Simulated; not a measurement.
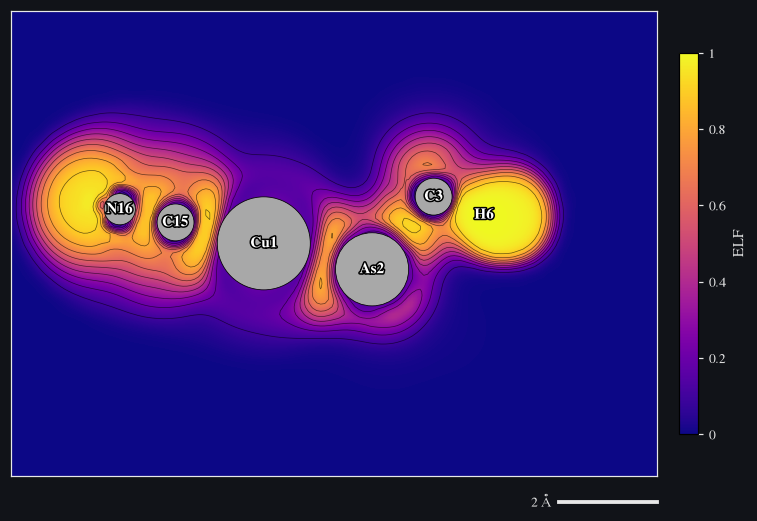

Figure 1: C₄H₉AsCuN. ELF on the plane of atoms As2, C3 and H6. Grey discs cover the atomic cores.

Geometry: r2SCAN-D4/def2-SVP; not at a stationary point (largest force 1.8 eV/Å).

The calculation used RKS PBE0-D4/def2-TZVP.

The calculation's input:

```
crystal:
  periodic: [false, false, false]
  atoms:
    - {symbol: Cu, position_ang: [0.007408, 0.004881, -2.288409]}
    - {symbol: As, position_ang: [-0.001952, -0.001381, -0.012507]}
    - {symbol: C, position_ang: [-1.735322, -0.169460, 0.856894]}
    - {symbol: C, position_ang: [1.005804, -1.418874, 0.861430]}
    - {symbol: C, position_ang: [0.717405, 1.580093, 0.865062]}
    - {symbol: H, position_ang: [-1.619264, -0.159986, 1.950977]}
    - {symbol: H, position_ang: [-2.209096, -1.111091, 0.544364]}
    - {symbol: H, position_ang: [-2.380135, 0.665415, 0.547019]}
    - {symbol: H, position_ang: [0.605875, -2.394526, 0.549974]}
    - {symbol: H, position_ang: [2.059519, -1.359085, 0.553355]}
    - {symbol: H, position_ang: [0.934964, -1.323041, 1.955211]}
    - {symbol: H, position_ang: [1.763429, 1.722115, 0.557711]}
    - {symbol: H, position_ang: [0.139585, 2.462510, 0.554775]}
    - {symbol: H, position_ang: [0.665527, 1.470554, 1.958628]}
    - {symbol: C, position_ang: [0.019071, 0.013045, -4.141864]}
    - {symbol: N, position_ang: [0.027182, 0.018822, -5.312619]}
basis:
  gaussian: {orbitals: def2-TZVP, initial_orbitals: start.molden}
hamiltonian: {xc: pbe0, dispersion: d4}
scf: {omitted_lower_state_checks: [starts]}
output: {forces: true, orbitals: {seedname: orbitals}}
```

Launched as:

```sh
dft run in.yaml --threads 2 --pin off --events-out ev --progress --plain --max-ram 22528MiB --backend cuda --devices 0, --max-vram 18GiB
```

### Describe what can be read from this map.

The plane passes through Cu, As, C, H and N nuclei.
C–N (1.17 Å): the ELF peaks at about 0.85 between the atoms: a multiple bond.
C–Cu (1.85 Å): the ELF peaks at about 0.90 in the valence shell of C, 0.6 Å from its nucleus, and is about 0.30 at the midpoint.
C–As (1.95 Å): the ELF peaks at about 0.90 between the atoms; a covalent bond.
Cu–As (2.28 Å): the ELF peaks at about 0.75 between the atoms.
C–H (1.10 Å): the ELF climbs to about 1 towards the hydrogen, as it does in any bond to H: an ordinary covalent bond to hydrogen.
The ELF also peaks beside N16, away from the bonds: lone-pair regions.

Timing: the PBE0-D4/def2-TZVP single point behind this (16 atoms in its input) took 3.7 s of wall time on one NVIDIA H100 GPU, with 2 threads of AMD EPYC 7R13. The host and GPU were shared with other jobs. The program was a development build.
